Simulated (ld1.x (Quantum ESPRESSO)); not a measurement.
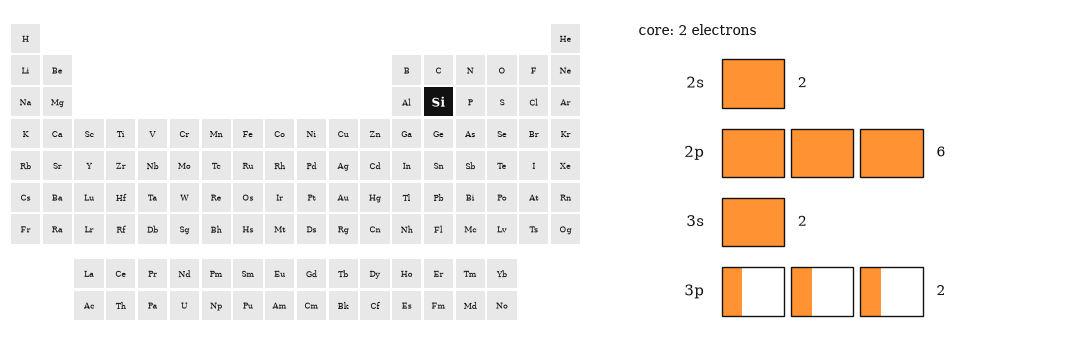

Left, the place of silicon in the periodic table; right, the valence shells of the reference configuration: a box for each of the 2l + 1 orbitals, shaded by the share of the shell that is filled, with the electron count at the right.

Run report: Si, pseudopotential generation

System: silicon (Si, Z = 14), core [He], reference valence 2s2 2p6 3s2 3p2, valence charge 12.
Method: TM potential, LDA (PZ), scalar-relativistic, made with ld1.x (Quantum ESPRESSO) 7.5.

**What the run reported**

- outcome: ended with an error
- hardware: 1 CPU thread, shared host

**What went wrong**

The generator stopped with the message “run_pseudo: Errors in PS-KS equation”. In words: the pseudo-atom solver did not find the valence states with the expected number of nodes, which is the usual sign of a ghost state.

**Input**
```
 &input
   title='Si', zed=14., rel=1, dft='PZ', iswitch=3,
   config='[Ne] 3s2 3p2',
   nld=2, rlderiv=0.70, eminld=-12.0, emaxld=5.0, deld=0.04
 /
 &inputp
   pseudotype=2, tm=.true., lloc=0,
   nlcc=.false.,
   file_pseudopw='Si.UPF', file_wfcaegen='ae.wfc', file_wfcncgen='nc.wfc', file_beta='beta', file_chi='chi'
 /
2
2P  2  1   6.00   0.00  0.65  0.65  0.0
2S  1  0   2.00   0.00  0.65  0.65  0.0
 &test
   configts(1)='2s2 2p6 3s2 3p2'
 /
```

Launched with:
```bash
ld1.x < Si.in > Si.out
```

**The program's output**
```
     Program LD1 v.7.5
     --------------------------- All-electron run ----------------------------

     Si
     scalar relativistic calculation

     atomic number is 14.00
     dft =PZ   lsd =0 sic =0 latt =0  beta=0.20 tr2=1.0E-14
     Exchange-correlation= PZ
                           (   1   1   0   0   0   0   0)
     mesh =1141 r(mesh) = 100.57892 a.u. xmin = -7.00 dx = 0.01250
     1 Ry =  13.60569312 eV, c = 137.03599908

     n l     nl                  e(Ry)          e(Ha)          e(eV)
     1 0     1S 1( 2.00)      -130.7150       -65.3575     -1778.4678
     2 0     2S 1( 2.00)       -10.1968        -5.0984      -138.7341
     2 1     2P 1( 6.00)        -7.0265        -3.5133       -95.6005
     3 0     3S 1( 2.00)        -0.8000        -0.4000       -10.8844
     3 1     3P 1( 2.00)        -0.3064        -0.1532        -4.1687

     final scf error:  7.1E-15 reached in  24 iterations

     Etot =    -577.639429 Ry,    -288.819714 Ha,   -7859.184802 eV

     Ekin =     578.502686 Ry,     289.251343 Ha,    7870.930010 eV
     Encl =   -1380.991066 Ry,    -690.495533 Ha,  -18789.340653 eV
     Eh   =     264.037620 Ry,     132.018810 Ha,    3592.414836 eV
     Exc  =     -39.188668 Ry,     -19.594334 Ha,    -533.188995 eV

     normalization and overlap integrals

     s(1S/1S) =  1.000000  <r> =   0.1116  <r2> =    0.0168  r(max) =   0.0732
     s(2S/2S) =  1.000000  <r> =   0.5706  <r2> =    0.3895  r(max) =   0.4543
     s(2P/2P) =  1.000000  <r> =   0.5387  <r2> =    0.3668  r(max) =   0.3861
     s(3S/3S) =  1.000000  <r> =   2.1579  <r2> =    5.4402  r(max) =   1.7744
     s(3P/3P) =  1.000000  <r> =   2.7934  <r2> =    9.4068  r(max) =   2.1403

     ------------------------ End of All-electron run ------------------------

     --------------------- Generating NC pseudopotential ---------------------

      Generating local pot.: lloc=0, matching radius rcloc =   0.6500

      Wfc   2P  rcut= 0.645  Using Troullier-Martins method

     ------------------- End of pseudopotential generation -------------------

     --------------------------- All-electron run ----------------------------

     Si
     scalar relativistic calculation

     atomic number is 14.00
     dft =PZ   lsd =0 sic =0 latt =0  beta=0.20 tr2=1.0E-14
     Exchange-correlation= PZ
                           (   1   1   0   0   0   0   0)
     mesh =1141 r(mesh) = 100.57892 a.u. xmin = -7.00 dx = 0.01250
     1 Ry =  13.60569312 eV, c = 137.03599908

     n l     nl                  e(Ry)          e(Ha)          e(eV)
     1 0     1S 1( 2.00)      -130.7150       -65.3575     -1778.4678
     2 0     2S 1( 2.00)       -10.1968        -5.0984      -138.7341
     2 1     2P 1( 6.00)        -7.0265        -3.5133       -95.6005
     3 0     3S 1( 2.00)        -0.8000        -0.4000       -10.8844
     3 1     3P 1( 2.00)        -0.3064        -0.1532        -4.1687

     final scf error:  7.1E-15 reached in  24 iterations

     Etot =    -577.639429 Ry,    -288.819714 Ha,   -7859.184802 eV

     Ekin =     578.502686 Ry,     289.251343 Ha,    7870.930010 eV
     Encl =   -1380.991066 Ry,    -690.495533 Ha,  -18789.340653 eV
     Eh   =     264.037620 Ry,     132.018810 Ha,    3592.414836 eV
     Exc  =     -39.188668 Ry,     -19.594334 Ha,    -533.188995 eV

     normalization and overlap integrals

     s(1S/1S) =  1.000000  <r> =   0.1116  <r2> =    0.0168  r(max) =   0.0732
     s(2S/2S) =  1.000000  <r> =   0.5706  <r2> =    0.3895  r(max) =   0.4543
     s(2P/2P) =  1.000000  <r> =   0.5387  <r2> =    0.3668  r(max) =   0.3861
     s(3S/3S) =  1.000000  <r> =   2.1579  <r2> =    5.4402  r(max) =   1.7744
     s(3P/3P) =  1.000000  <r> =   2.7934  <r2> =    9.4068  r(max) =   2.1403

     ------------------------ End of All-electron run ------------------------

     Computing logarithmic derivative in   0.69922

 %%%%%%%%%%%%%%%%%%%%%%%%%%%%%%%%%%%%%%%%%%%%%%%%%%%%%%%%%%%%%%%%%%%%%%%%%%%%%%
     Error in routine run_pseudo (1):
     Errors in PS-KS equation
 %%%%%%%%%%%%%%%%%%%%%%%%%%%%%%%%%%%%%%%%%%%%%%%%%%%%%%%%%%%%%%%%%%%%%%%%%%%%%%

     stopping ...
```

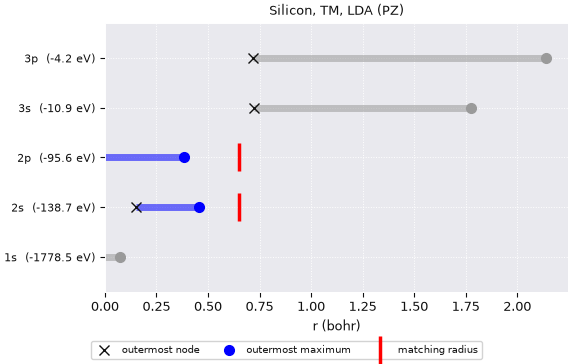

Outer shells of the all-electron reference atom: each bar runs from the outermost node (or the nucleus) to the outermost maximum of u(r); the tick is the radius chosen for the pseudo-wave. Shells without a tick have no pseudo-wave of their own. Levels, nodes and maxima are from ld1.x, scalar-relativistic.

- Radii against the shells: 2s: 0.65 bohr, outside the maximum; 2p: 0.65 bohr, outside the maximum.

Run time: the run behind this lasted 0.28 s of wall time on one thread (processor not recorded).
